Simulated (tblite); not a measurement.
C6H9FSi: geometry relaxation

System: C6H9FSi, SMILES CC1=C[SiH2]C(CF)=C1.
Method: GFN2-xTB geometry optimisation, gas phase (tblite 0.8.0).

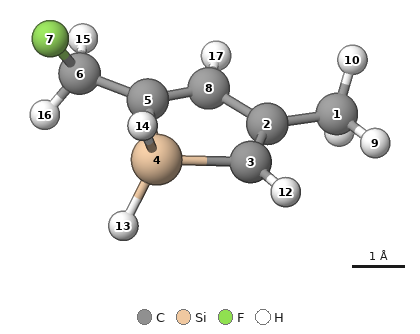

*The structure as given in the input (ball-and-stick view, seen at a tilt; atoms are numbered from 1 in the order of the input).*

Bond lengths as drawn: C–C 1.34 to 1.48 Å, C–F 1.36 Å, C–H 1.09 to 1.10 Å, C–Si 1.87 to 1.89 Å and H–Si 1.46 to 1.49 Å.

### The input
```
{"job": {"xc": "GFN2-xTB", "basis": "xTB", "kind": "relax"}, "charge": 0, "multiplicity": 1}
C     -2.610500    -0.579000    -0.232400
C     -1.257200     0.012500    -0.117700
C     -0.954700     1.319300    -0.041000
Si     0.885000     1.625800     0.108000
C      1.100700    -0.253900     0.072800
C      2.453600    -0.841100     0.133600
F      3.095300    -0.456000     1.273200
C     -0.083900    -0.869100    -0.041600
H     -3.382300     0.200400    -0.265000
H     -2.843700    -1.225800     0.627200
H     -2.706100    -1.170800    -1.149900
H     -1.664100     2.143100    -0.069000
H      1.442100     2.280200    -1.077600
H      1.236600     2.224500     1.421400
H      2.416400    -1.925700     0.137200
H      3.071200    -0.525200    -0.700900
H     -0.205700    -1.947200    -0.088300
```

The first line tells a small driver script what to run in tblite; the rest is the geometry in Å.

Run on 1 CPU thread, shared host.

Command:
```bash
OMP_NUM_THREADS=1 python <driver script> task.json out
```

### Output
```
step      E/eV     max force
  0    -648.67921    0.781
  1    -648.71598    0.513
  2    -648.73272    0.427
  3    -648.74644    0.369
  4    -648.75777    0.281
  5    -648.76628    0.233
  6    -648.77153    0.203
  7    -648.77572    0.184
  8    -648.77905    0.141
  9    -648.78140    0.136
 10    -648.78282    0.126
 11    -648.78385    0.114
 12    -648.78488    0.105
 13    -648.78604    0.096
 14    -648.78735    0.136
 15    -648.78870    0.131
 16    -648.79001    0.088
 17    -648.79126    0.081
 18    -648.79237    0.087
 19    -648.79321    0.090
 20    -648.79384    0.063
 21    -648.79441    0.058
 22    -648.79500    0.053
 23    -648.79552    0.064
 24    -648.79584    0.045
 25    -648.79605    0.038
 26    -648.79605    0.038
 27    -648.79616    0.035
 28    -648.79648    0.029
 29    -648.79656    0.025
 30    -648.79677    0.028
 31    -648.79686    0.028
 32    -648.79697    0.031
 33    -648.79707    0.028
 34    -648.79718    0.027
 35    -648.79727    0.030
 36    -648.79738    0.036
 37    -648.79751    0.034
 38    -648.79767    0.037
 39    -648.79785    0.041
 40    -648.79805    0.040
 41    -648.79831    0.057
 42    -648.79871    0.067
 43    -648.79921    0.054
 44    -648.79976    0.070
 45    -648.80045    0.087
 46    -648.80124    0.087
 47    -648.80209    0.072
 48    -648.80291    0.064
 49    -648.80369    0.088
 50    -648.80420    0.102
 51    -648.80428    0.212
 52    -648.80551    0.067
 53    -648.80606    0.051
 54    -648.80656    0.190
 55    -648.80746    0.040
 56    -648.80780    0.042
 57    -648.80802    0.142
 58    -648.80852    0.040
 59    -648.80874    0.033
 60    -648.80929    0.040
 61    -648.80948    0.036
 62    -648.80979    0.039
 63    -648.81008    0.037
 64    -648.81038    0.039
 65    -648.81063    0.048
 66    -648.81082    0.080
 67    -648.81107    0.040
 68    -648.81122    0.025
 69    -648.81132    0.019
 70    -648.81139    0.021
 71    -648.81144    0.017
 72    -648.81150    0.016
 73    -648.81155    0.017
 74    -648.81159    0.018
 75    -648.81164    0.020
 76    -648.81170    0.020
 77    -648.81180    0.026
 78    -648.81185    0.022
 79    -648.81191    0.016
 80    -648.81195    0.014
 81    -648.81201    0.016
 82    -648.81206    0.016
 83    -648.81210    0.023
 84    -648.81214    0.018
 85    -648.81218    0.014
 86    -648.81222    0.016
 87    -648.81224    0.015
 88    -648.81230    0.016
 89    -648.81236    0.011
 90    -648.81240    0.021
 91    -648.81239    0.027
 92    -648.81243    0.010
 93    -648.81244    0.008
 94    -648.81246    0.008
 95    -648.81247    0.008
 96    -648.81249    0.009
 97    -648.81250    0.009
 98    -648.81252    0.010
 99    -648.81254    0.009
100    -648.81256    0.007
101    -648.81257    0.009
102    -648.81258    0.007
103    -648.81259    0.011
104    -648.81260    0.015
105    -648.81261    0.015
106    -648.81263    0.008
107    -648.81264    0.006
108    -648.81264    0.006
109    -648.81265    0.005
110    -648.81266    0.005
111    -648.81266    0.006
112    -648.81267    0.004
113    -648.81267    0.004
114    -648.81267    0.004
```

### Trajectory as extended XYZ (Å, eV, eV/Å), 12 frames, from step=0 to step=114
```
17
Properties=species:S:1:pos:R:3:forces:R:3 step=0 energy=-648.67921
C    -2.6105   -0.5790   -0.2324   -0.7410  -0.0350   0.0190
C    -1.2572    0.0125   -0.1177    0.3940   0.2770   0.1990
C    -0.9547    1.3193   -0.0410   -0.3750   0.4840  -0.1110
Si    0.8850    1.6258    0.1080   -0.1070   0.0760   0.4680
C     1.1007   -0.2539    0.0728   -0.1110   0.4530  -0.1750
C     2.4536   -0.8411    0.1336   -0.3780  -0.6670  -0.1490
F     3.0953   -0.4560    1.2732    0.3240   0.2000   0.4260
C    -0.0839   -0.8691   -0.0416    0.2710  -0.0210  -0.0300
H    -3.3823    0.2004   -0.2650    0.2340  -0.1100   0.0020
H    -2.8437   -1.2258    0.6272    0.2010   0.0990  -0.2850
H    -2.7061   -1.1708   -1.1499    0.0990   0.0020   0.2020
H    -1.6641    2.1431   -0.0690   -0.1310  -0.5230  -0.0160
H     1.4421    2.2802   -1.0776    0.0840   0.0120   0.0790
H     1.2366    2.2245    1.4214    0.0090  -0.1260  -0.4460
H     2.4164   -1.9257    0.1372    0.0630  -0.5110   0.1060
H     3.0712   -0.5252   -0.7009    0.1840   0.2540  -0.2770
H    -0.2057   -1.9472   -0.0883   -0.0210   0.1360  -0.0110
17
Properties=species:S:1:pos:R:3:forces:R:3 step=10 energy=-648.78282
C    -2.6090   -0.5703   -0.2295    0.0430   0.0090  -0.0120
C    -1.2479    0.0347   -0.1100   -0.0060  -0.0460   0.0370
C    -0.9936    1.3512   -0.0454    0.0310  -0.0010  -0.0090
Si    0.8562    1.6474    0.1221   -0.0480   0.0870  -0.0370
C     1.1129   -0.2290    0.0592    0.0250   0.0300   0.0100
C     2.4474   -0.8816    0.1286    0.0370  -0.0060   0.0250
F     3.1153   -0.4809    1.2731    0.0070   0.0130  -0.0240
C    -0.0723   -0.8398   -0.0475    0.0150   0.0140  -0.0130
H    -3.3679    0.2069   -0.2646   -0.0320  -0.0100   0.0020
H    -2.8130   -1.2240    0.6185    0.0210  -0.0050   0.0000
H    -2.6772   -1.1690   -1.1371    0.0000  -0.0300  -0.0140
H    -1.7871    2.0811   -0.0797    0.0540  -0.0160   0.0140
H     1.4674    2.2927   -1.0454   -0.0190   0.0080   0.0420
H     1.2689    2.2373    1.3914    0.0040   0.0190  -0.0050
H     2.4183   -1.9756    0.1631   -0.1200  -0.0390   0.0000
H     3.0777   -0.5560   -0.7096   -0.0120  -0.0300   0.0000
H    -0.2031   -1.9131   -0.0969    0.0000   0.0040  -0.0160
17
Properties=species:S:1:pos:R:3:forces:R:3 step=20 energy=-648.79384
C    -2.5949   -0.5836   -0.2316    0.0100   0.0090  -0.0080
C    -1.2426    0.0401   -0.1138    0.0170  -0.0120   0.0230
C    -0.9943    1.3578   -0.0431   -0.0230  -0.0060   0.0000
Si    0.8532    1.6748    0.1259   -0.0540   0.0230  -0.0210
C     1.1201   -0.1997    0.0616    0.0190  -0.0070   0.0120
C     2.4322   -0.8938    0.1315    0.0060  -0.0180   0.0090
F     3.1364   -0.5029    1.2557   -0.0180  -0.0050  -0.0080
C    -0.0600   -0.8195   -0.0539    0.0270  -0.0010  -0.0280
H    -3.3665    0.1813   -0.2664   -0.0260  -0.0120   0.0040
H    -2.7865   -1.2400    0.6179    0.0200   0.0160  -0.0040
H    -2.6583   -1.1881   -1.1365    0.0180  -0.0020  -0.0080
H    -1.7951    2.0782   -0.0704    0.0260   0.0390   0.0060
H     1.4624    2.3341   -1.0317   -0.0150   0.0070  -0.0120
H     1.2715    2.2735    1.3880   -0.0130   0.0130   0.0340
H     2.3194   -1.9828    0.1921    0.0590  -0.0050   0.0050
H     3.0696   -0.6228   -0.7206   -0.0350  -0.0520  -0.0100
H    -0.1738   -1.8945   -0.1147   -0.0190   0.0140   0.0040
17
Properties=species:S:1:pos:R:3:forces:R:3 step=31 energy=-648.79686
C    -2.5888   -0.5856   -0.2343    0.0020   0.0030  -0.0010
C    -1.2414    0.0475   -0.1150   -0.0020  -0.0040   0.0060
C    -0.9950    1.3648   -0.0407   -0.0050   0.0020   0.0040
Si    0.8519    1.6792    0.1284   -0.0100   0.0260  -0.0020
C     1.1239   -0.1970    0.0639   -0.0180   0.0020  -0.0030
C     2.4297   -0.9038    0.1333    0.0070  -0.0010   0.0030
F     3.1467   -0.5025    1.2447    0.0010   0.0030  -0.0020
C    -0.0585   -0.8114   -0.0575    0.0110   0.0040  -0.0140
H    -3.3722    0.1675   -0.2685    0.0020   0.0020  -0.0020
H    -2.7698   -1.2422    0.6172    0.0010  -0.0040  -0.0060
H    -2.6433   -1.1920   -1.1387    0.0050  -0.0020   0.0010
H    -1.7912    2.0901   -0.0639    0.0080   0.0140   0.0000
H     1.4486    2.3468   -1.0314    0.0000  -0.0060   0.0010
H     1.2573    2.2836    1.3934   -0.0010  -0.0030   0.0110
H     2.3121   -1.9911    0.2098    0.0170  -0.0060   0.0200
H     3.0611   -0.6570   -0.7298   -0.0130  -0.0130  -0.0200
H    -0.1780   -1.8849   -0.1209   -0.0040  -0.0170   0.0030
17
Properties=species:S:1:pos:R:3:forces:R:3 step=41 energy=-648.79831
C    -2.5868   -0.5853   -0.2395   -0.0030   0.0060  -0.0030
C    -1.2429    0.0529   -0.1156   -0.0010  -0.0050   0.0120
C    -0.9953    1.3694   -0.0348    0.0190   0.0060  -0.0030
Si    0.8535    1.6744    0.1364   -0.0260   0.0510  -0.0010
C     1.1221   -0.2017    0.0657   -0.0100   0.0140   0.0150
C     2.4287   -0.9070    0.1339    0.0130   0.0070   0.0010
F     3.1657   -0.4657    1.2158    0.0240   0.0210  -0.0010
C    -0.0625   -0.8092   -0.0602   -0.0010  -0.0190   0.0010
H    -3.3730    0.1643   -0.2745   -0.0130   0.0000  -0.0070
H    -2.7667   -1.2456    0.6093   -0.0030   0.0030   0.0000
H    -2.6321   -1.1909   -1.1447   -0.0140   0.0020  -0.0080
H    -1.7852    2.1027   -0.0568    0.0090  -0.0310   0.0020
H     1.4446    2.3408   -1.0270    0.0130   0.0010   0.0170
H     1.2470    2.2740    1.4079    0.0160  -0.0040  -0.0070
H     2.3262   -1.9921    0.2507   -0.0400  -0.0070   0.0070
H     3.0375   -0.6874   -0.7522    0.0170  -0.0070  -0.0170
H    -0.1877   -1.8815   -0.1243   -0.0010  -0.0390  -0.0060
17
Properties=species:S:1:pos:R:3:forces:R:3 step=51 energy=-648.80428
C    -2.5901   -0.5847   -0.2716    0.0210   0.0080  -0.0060
C    -1.2477    0.0501   -0.1165    0.0170   0.0690   0.0190
C    -0.9966    1.3644   -0.0077    0.0660   0.0660  -0.0030
Si    0.8553    1.6672    0.1831   -0.0940   0.0960   0.0080
C     1.1119   -0.2058    0.0881    0.0220   0.0010   0.0180
C     2.4221   -0.9000    0.1373    0.1100  -0.0700   0.0130
F     3.2899   -0.2717    1.0160   -0.1230  -0.0750  -0.1560
C    -0.0689   -0.8149   -0.0630    0.0040   0.0100   0.0070
H    -3.3809    0.1596   -0.3126    0.0120   0.0220   0.0100
H    -2.7799   -1.2567    0.5650   -0.0230  -0.0140   0.0040
H    -2.6148   -1.1759   -1.1863   -0.0260  -0.0270  -0.0200
H    -1.7804    2.1054   -0.0252    0.0080  -0.0700  -0.0020
H     1.4721    2.3369   -0.9674   -0.0280  -0.0010   0.0530
H     1.2532    2.2373    1.4705   -0.0170  -0.0180  -0.0650
H     2.3284   -1.9403    0.4779    0.0630   0.0560  -0.0330
H     2.9136   -0.8728   -0.8498   -0.0210  -0.0210   0.1560
H    -0.1942   -1.8858   -0.1478    0.0090  -0.0310  -0.0030
17
Properties=species:S:1:pos:R:3:forces:R:3 step=62 energy=-648.80979
C    -2.5882   -0.5795   -0.2889   -0.0020  -0.0030  -0.0010
C    -1.2451    0.0493   -0.1164    0.0030  -0.0010   0.0170
C    -1.0010    1.3642    0.0029    0.0270  -0.0060   0.0080
Si    0.8456    1.6688    0.2068    0.0100  -0.0060   0.0020
C     1.1131   -0.2091    0.1008   -0.0010   0.0070  -0.0170
C     2.4241   -0.9087    0.1402   -0.0070   0.0060  -0.0070
F     3.3410   -0.1919    0.8799    0.0080  -0.0200  -0.0040
C    -0.0674   -0.8167   -0.0609    0.0040  -0.0010  -0.0220
H    -3.3699    0.1747   -0.3284   -0.0100  -0.0040   0.0010
H    -2.7930   -1.2586    0.5389   -0.0080   0.0040   0.0100
H    -2.6138   -1.1647   -1.2081   -0.0050   0.0040  -0.0140
H    -1.7977    2.0904   -0.0133    0.0380  -0.0060  -0.0050
H     1.4728    2.3576   -0.9232   -0.0230  -0.0010   0.0010
H     1.2489    2.2272    1.4947   -0.0250  -0.0090  -0.0020
H     2.3628   -1.9069    0.5917   -0.0110   0.0290   0.0180
H     2.8530   -0.9970   -0.8680   -0.0040   0.0100   0.0050
H    -0.1922   -1.8873   -0.1587    0.0060  -0.0040   0.0090
17
Properties=species:S:1:pos:R:3:forces:R:3 step=72 energy=-648.81150
C    -2.5890   -0.5754   -0.3018    0.0030  -0.0030   0.0010
C    -1.2425    0.0440   -0.1157   -0.0020   0.0030   0.0050
C    -0.9963    1.3571    0.0148   -0.0010   0.0030  -0.0040
Si    0.8466    1.6644    0.2253    0.0000   0.0030  -0.0020
C     1.1163   -0.2114    0.1008   -0.0080   0.0080  -0.0010
C     2.4269   -0.9117    0.1404   -0.0090   0.0040  -0.0050
F     3.3825   -0.1375    0.7628   -0.0010  -0.0050   0.0010
C    -0.0634   -0.8210   -0.0643   -0.0050   0.0060  -0.0050
H    -3.3649    0.1855   -0.3396    0.0030  -0.0060   0.0010
H    -2.8069   -1.2588    0.5193    0.0070  -0.0030   0.0000
H    -2.6141   -1.1507   -1.2275    0.0010  -0.0020   0.0010
H    -1.7884    2.0869   -0.0044   -0.0020   0.0010   0.0030
H     1.4575    2.3794   -0.8958    0.0070  -0.0080   0.0010
H     1.2263    2.2123    1.5247    0.0040  -0.0150  -0.0010
H     2.3829   -1.8602    0.6903    0.0020   0.0150  -0.0030
H     2.8038   -1.0988   -0.8749    0.0030  -0.0070   0.0100
H    -0.1841   -1.8920   -0.1643   -0.0030   0.0060   0.0000
17
Properties=species:S:1:pos:R:3:forces:R:3 step=82 energy=-648.81206
C    -2.5875   -0.5756   -0.3077    0.0070   0.0030  -0.0010
C    -1.2429    0.0473   -0.1174   -0.0060   0.0000   0.0020
C    -0.9980    1.3603    0.0187    0.0020  -0.0040  -0.0020
Si    0.8453    1.6649    0.2325    0.0000  -0.0030  -0.0020
C     1.1160   -0.2087    0.0954   -0.0150  -0.0030   0.0020
C     2.4255   -0.9102    0.1405   -0.0070   0.0020   0.0010
F     3.3975   -0.1065    0.6958    0.0010  -0.0020   0.0010
C    -0.0639   -0.8175   -0.0693   -0.0130   0.0000  -0.0100
H    -3.3662    0.1828   -0.3434    0.0050  -0.0110   0.0060
H    -2.8028   -1.2643    0.5099    0.0030   0.0070  -0.0100
H    -2.6086   -1.1463   -1.2367   -0.0020   0.0010   0.0090
H    -1.7910    2.0896    0.0037    0.0060  -0.0050  -0.0020
H     1.4639    2.3835   -0.8814    0.0030   0.0070   0.0090
H     1.2228    2.1844    1.5441    0.0060   0.0080  -0.0050
H     2.3903   -1.8245    0.7460    0.0100   0.0030  -0.0020
H     2.7785   -1.1589   -0.8699    0.0000  -0.0040   0.0060
H    -0.1860   -1.8882   -0.1707    0.0010   0.0010  -0.0030
17
Properties=species:S:1:pos:R:3:forces:R:3 step=93 energy=-648.81244
C    -2.5868   -0.5748   -0.3161    0.0000  -0.0020   0.0010
C    -1.2433    0.0479   -0.1223   -0.0010   0.0010   0.0020
C    -0.9977    1.3598    0.0229   -0.0010   0.0010   0.0010
Si    0.8450    1.6626    0.2438    0.0000   0.0010   0.0020
C     1.1143   -0.2100    0.0904   -0.0010  -0.0010   0.0040
C     2.4237   -0.9110    0.1429    0.0010  -0.0010   0.0010
F     3.4148   -0.0695    0.5996    0.0010  -0.0040  -0.0050
C    -0.0652   -0.8179   -0.0798   -0.0020   0.0010   0.0000
H    -3.3674    0.1814   -0.3441    0.0010  -0.0030  -0.0030
H    -2.7995   -1.2700    0.4964    0.0010  -0.0010   0.0010
H    -2.6074   -1.1396   -1.2484   -0.0070   0.0030  -0.0010
H    -1.7901    2.0893    0.0111    0.0000   0.0010  -0.0010
H     1.4687    2.4049   -0.8506    0.0010  -0.0060  -0.0040
H     1.2211    2.1642    1.5631    0.0000   0.0040   0.0030
H     2.4093   -1.7731    0.8215    0.0030   0.0000   0.0010
H     2.7415   -1.2440   -0.8546    0.0020   0.0040   0.0030
H    -0.1881   -1.8880   -0.1858    0.0020   0.0010  -0.0070
17
Properties=species:S:1:pos:R:3:forces:R:3 step=103 energy=-648.81259
C    -2.5874   -0.5745   -0.3190    0.0020  -0.0010   0.0020
C    -1.2438    0.0485   -0.1244    0.0020  -0.0030   0.0020
C    -0.9981    1.3598    0.0259    0.0000   0.0010  -0.0040
Si    0.8445    1.6616    0.2512    0.0020   0.0000  -0.0010
C     1.1139   -0.2107    0.0941   -0.0030   0.0010  -0.0020
C     2.4241   -0.9108    0.1452    0.0000  -0.0010   0.0000
F     3.4223   -0.0590    0.5665   -0.0090  -0.0040  -0.0040
C    -0.0653   -0.8171   -0.0846    0.0040  -0.0010   0.0010
H    -3.3693    0.1806   -0.3425    0.0050   0.0020  -0.0020
H    -2.7975   -1.2726    0.4917    0.0000  -0.0020   0.0030
H    -2.6110   -1.1364   -1.2529    0.0020   0.0050  -0.0030
H    -1.7898    2.0901    0.0133   -0.0020   0.0000   0.0050
H     1.4712    2.4004   -0.8441    0.0000  -0.0020   0.0000
H     1.2189    2.1634    1.5711   -0.0020   0.0020  -0.0020
H     2.4193   -1.7552    0.8462    0.0010   0.0030  -0.0010
H     2.7283   -1.2698   -0.8475   -0.0010   0.0020   0.0050
H    -0.1872   -1.8863   -0.2001    0.0000  -0.0040  -0.0010
17
Properties=species:S:1:pos:R:3:forces:R:3 step=114 energy=-648.81267
C    -2.5867   -0.5736   -0.3229   -0.0010   0.0000  -0.0010
C    -1.2429    0.0480   -0.1265   -0.0010  -0.0010   0.0000
C    -0.9981    1.3588    0.0293   -0.0010   0.0010  -0.0010
Si    0.8440    1.6605    0.2573   -0.0010   0.0010   0.0000
C     1.1137   -0.2111    0.0929    0.0010   0.0010  -0.0010
C     2.4236   -0.9111    0.1473    0.0020   0.0000   0.0000
F     3.4298   -0.0441    0.5141    0.0000  -0.0020   0.0010
C    -0.0645   -0.8176   -0.0910    0.0000   0.0000   0.0000
H    -3.3672    0.1830   -0.3406   -0.0030  -0.0020   0.0000
H    -2.7959   -1.2767    0.4838   -0.0010   0.0000  -0.0010
H    -2.6120   -1.1290   -1.2606    0.0010   0.0020  -0.0020
H    -1.7909    2.0880    0.0211    0.0000   0.0010   0.0020
H     1.4739    2.4039   -0.8326   -0.0010  -0.0020   0.0010
H     1.2125    2.1570    1.5811    0.0020   0.0010  -0.0010
H     2.4298   -1.7242    0.8845    0.0030   0.0010  -0.0010
H     2.7095   -1.3134   -0.8339   -0.0010  -0.0010   0.0010
H    -0.1856   -1.8862   -0.2132   -0.0010   0.0010   0.0020
```

### Key numbers

```json
{"quantity": "outcome", "value": "converged"}
{"quantity": "total energy", "value": "−648.8127 eV"}
{"quantity": "wall time", "value": "0.59 s"}
{"quantity": "peak memory", "value": "0.2 GiB"}
```

Hardware used: one thread of Arm Neoverse V2. The machine was shared with other jobs.
